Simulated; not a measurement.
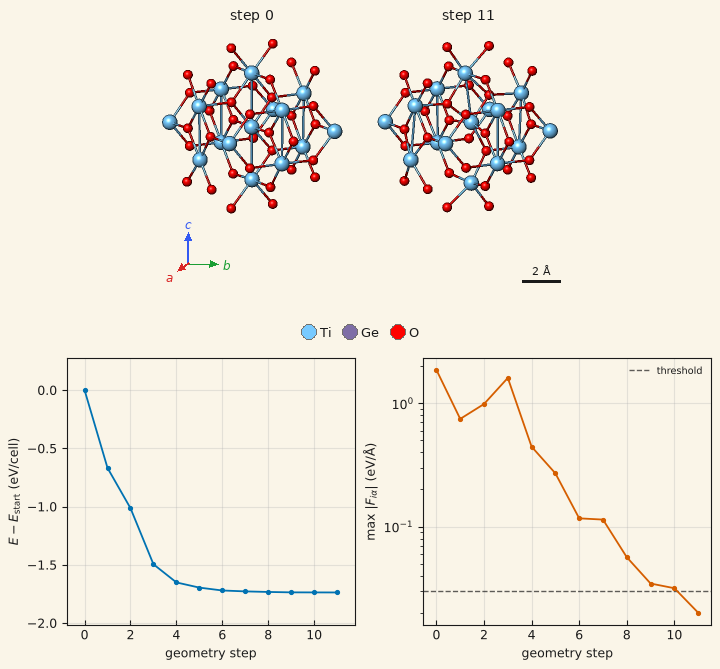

First and last geometry of a relaxation of a defect cell of composition Ti$_{23}$GeO$_{47}$ (cell charge −1), with the history of the run. Style: ball-and-stick. Shown: the atoms within 5.0 Å of the atom that moves most (axes of the cell of the calculation (origin shifted)), slightly off an axis.

Level of theory: DFT, PBEsol, PAW, plane waves. Settings: plane-wave cutoff 420 eV; k-point mesh 1 × 1 × 1; mesh shifted by (0.25, 0.25, 0.25); collinear spin; atoms relaxed in a fixed cell; force threshold 0.03 eV/Å; at most 80 steps.

What do the curves and the structures tell?

Answer. It converged. The largest move is that of a Ti atom, 0.33 Å along [−2 2 3]. By element the largest moves are Ti 0.33 Å, O 0.16 Å, Ge 0.06 Å. The cell doesn't change. Near-neighbour distances that change, for instance: Ti–Ti 2.885 → 3.342 Å, Ti–Ti 2.965 → 2.763 Å, O–Ti 1.971 → 1.774 Å, O–Ti 1.922 → 2.029 Å. Bond angles that change, for instance: Ti–O–Ti 97.2° → 121.9°, Ti–Ti–O 137.7° → 158.8°, O–Ti–O 178.1° → 157.3°. After 11 geometry steps the energy has fallen by 1.737 eV per cell of the calculation. Largest force component: 1.9 eV/Å at the start, 0.02 eV/Å at the end. The program noted that the starting moments weren't kept.

| step | E − E(0), meV/atom | largest force component, eV/Å |
| --- | --- | --- |
| 0 | 0.00 | 1.8678 |
| 1 | -9.41 | 0.7474 |
| 2 | -14.28 | 0.9871 |
| 3 | -21.06 | 1.6077 |
| 4 | -23.26 | 0.4447 |
| 5 | -23.88 | 0.2702 |
| 6 | -24.23 | 0.1166 |
| 7 | -24.34 | 0.1139 |
| 8 | -24.41 | 0.0564 |
| 9 | -24.46 | 0.0345 |
| 10 | -24.46 | 0.0316 |
| 11 | -24.47 | 0.0200 |

Limits of the set-up: the cell is charged, on a uniform background, and energies carry no finite-size correction.

Cost: the PBEsol relaxation behind this (71 atoms in its input) needed 22 s of wall time on one NVIDIA GB200 GPU, with 8 threads of Arm Neoverse V2. Launch command: `dft run in.yaml --threads 8 --pin off --max-ram 118750MiB --runs-dir r --events-out ev --progress --plain --backend cuda --devices 0, --max-vram 170GiB`. The host was shared with other jobs. The program was a development build.
